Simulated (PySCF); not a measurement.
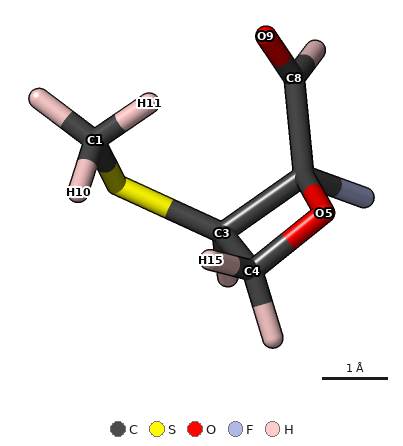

Fig. 1: The structure (stick view, seen at a tilt; atoms are numbered from 1 in the order of the input). Bond lengths as drawn: C–C 1.52 to 1.55 Å, C–F 1.38 Å, C–H 1.08 to 1.10 Å, C–O 1.19 to 1.43 Å and C–S 1.81 to 1.82 Å.

## NMR shielding calculation of C$_{5}$H$_{7}$FO$_{2}$S

- system: C$_{5}$H$_{7}$FO$_{2}$S
- method: GIAO WP04/pcSseg-1 NMR shielding, non-relativistic, IEF-PCM chloroform (PySCF 2.14.0)

The geometry comes from this level: GFN2-xTB. Figures and captions count atoms from 1; the log counts them from 0 in places.

### The input
```
{"job": {"xc": "WP04", "basis": "pcSseg-1", "solvent": "chloroform", "kind": "nmr", "pop": false}, "charge": 0, "multiplicity": 1}
C      2.056070    -0.652929    -0.306854
S      0.734126    -0.659698    -1.556098
C     -0.519252     0.453516    -0.881249
C     -0.126152     1.634276     0.013296
O     -0.931953     1.118668     1.082016
C     -1.379354     0.024959     0.337121
F     -2.724384     0.141368     0.048335
C     -1.166574    -1.347603     0.951030
O     -0.227904    -1.647502     1.624407
H      2.613677     0.277239    -0.364661
H      1.640804    -0.814216     0.681937
H      2.702705    -1.482686    -0.574204
H     -1.151928     0.713663    -1.729329
H     -0.476630     2.610856    -0.327357
H      0.922350     1.691181     0.306053
H     -1.973201    -2.052146     0.684147
```

The first line tells a small driver script what to run in PySCF; the rest is the geometry in Å.

Launch command:
```bash
OMP_NUM_THREADS=1 python <driver script> task.json out
```

### The program's output
```
coarse grid: 14656 points
cycle   1  E = -855.8476588317  dE =  1.388e+00  |g| = 1.490e+00  |ddm| = 3.728e+00
cycle   2  E = -854.5435748058  dE =  1.304e+00  |g| = 2.984e+00  |ddm| = 3.160e+00
cycle   3  E = -856.1826067185  dE = -1.639e+00  |g| = 4.119e-01  |ddm| = 2.581e+00
cycle   4  E = -856.2109753971  dE = -2.837e-02  |g| = 2.018e-01  |ddm| = 3.981e-01
cycle   5  E = -856.2171365103  dE = -6.161e-03  |g| = 5.901e-02  |ddm| = 1.436e-01
cycle   6  E = -856.2177651152  dE = -6.286e-04  |g| = 1.568e-02  |ddm| = 4.999e-02
cycle   7  E = -856.2178058503  dE = -4.074e-05  |g| = 4.876e-03  |ddm| = 1.252e-02
cycle   8  E = -856.2178099637  dE = -4.113e-06  |g| = 1.272e-03  |ddm| = 3.900e-03
final grid: 139416 points
cycle   9  E = -856.3380185698  dE = -6.092e-05  |g| = 1.329e-02  |ddm| = 3.409e-02
cycle  10  E = -856.3379316706  dE =  8.690e-05  |g| = 2.538e-02  |ddm| = 2.321e-02
cycle  11  E = -856.3380512352  dE = -1.196e-04  |g| = 3.565e-03  |ddm| = 1.598e-02
cycle  12  E = -856.3380536418  dE = -2.407e-06  |g| = 5.466e-04  |ddm| = 2.494e-03
cycle  13  E = -856.3380536877  dE = -4.595e-08  |g| = 2.310e-04  |ddm| = 5.368e-04
cycle  14  E = -856.3380536968  dE = -9.100e-09  |g| = 7.167e-05  |ddm| = 1.738e-04
cycle  15  E = -856.3380536979  dE = -1.060e-09  |g| = 1.798e-05  |ddm| = 7.042e-05
cycle  16  E = -856.3380536979  dE = -5.230e-11  |g| = 6.478e-06  |ddm| = 1.510e-05
```

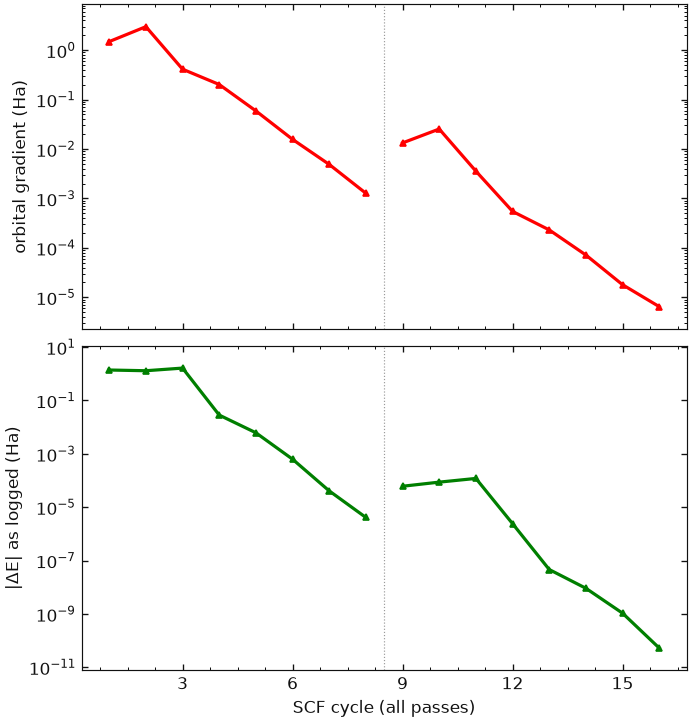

Fig. 2: Convergence of the self-consistent field: orbital gradient and size of the energy change against the SCF cycle. The dotted line marks the change from a coarse to the final integration grid. The first 8 cycles use a coarse grid, the final grid takes over at cycle 9, and the field converges after 16 cycles in all.

```
converged SCF energy = -856.3380536979

GIAO shielding tensors (ppm)
atom      isotropic    diamagn.    paramagn.     s11        s22        s33       span
  0 C      156.777     252.903     -96.126    142.775    151.405    176.153     33.378
  1 S      490.738    1060.861    -570.123    344.845    446.278    681.090    336.245
  2 C      115.693     254.905    -139.212     92.569    112.846    141.664     49.095
  3 C      103.002     250.363    -147.361     73.204     82.362    153.438     80.234
  4 O      214.584     402.431    -187.847    142.520    206.189    295.042    152.522
  5 C       45.520     254.654    -209.134     24.489     45.975     66.095     41.606
  6 F      288.149     477.392    -189.243    200.534    305.130    358.783    158.249
  7 C      -31.462     247.958    -279.420   -117.454    -51.623     74.692    192.146
  8 O     -323.120     404.011    -727.132   -908.158   -439.261    378.058   1286.216
  9 H       29.513      30.887      -1.375     24.860     27.332     36.346     11.486
 10 H       28.933      33.219      -4.286     22.854     28.810     35.135     12.282
 11 H       30.176      28.897       1.279     25.610     26.979     37.938     12.328
 12 H       27.822      31.442      -3.620     23.347     27.836     32.284      8.936
 13 H       27.034      29.276      -2.242     24.545     25.164     31.393      6.848
 14 H       27.250      32.402      -5.152     23.914     28.136     29.699      5.785
 15 H       22.389      27.123      -4.734     20.095     22.026     25.045      4.951
```

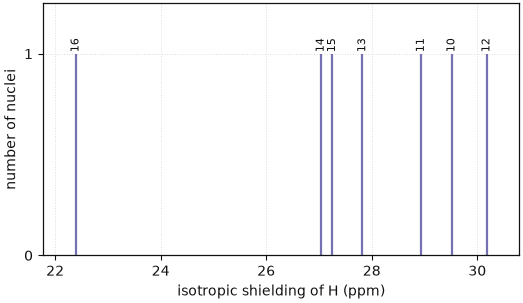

Fig. 3: Isotropic shieldings of the hydrogen nuclei in this fixed geometry, labelled by atom number; shielding grows to the right, so chemical shift grows to the left. The least shielded is H16 (22.4 ppm), the most shielded H12 (30.2 ppm).

### Key numbers

- outcome: converged
- total energy: −856.338054 hartree
- HOMO: −7.99 eV
- LUMO: −3.99 eV
- dipole moment: 2.56 D
- isotropic shielding, C: −31.5 to 156.8 ppm
- isotropic shielding, S: 490.7 ppm
- isotropic shielding, O: −323.1 to 214.6 ppm
- isotropic shielding, F: 288.1 ppm
- isotropic shielding, H: 22.4 to 30.2 ppm
- hardware: 1 CPU thread, shared host
- wall time: 29 s
- peak memory: 1.1 GiB

Hardware used: one thread of Intel Xeon Platinum 8581C. The machine was shared with other jobs.
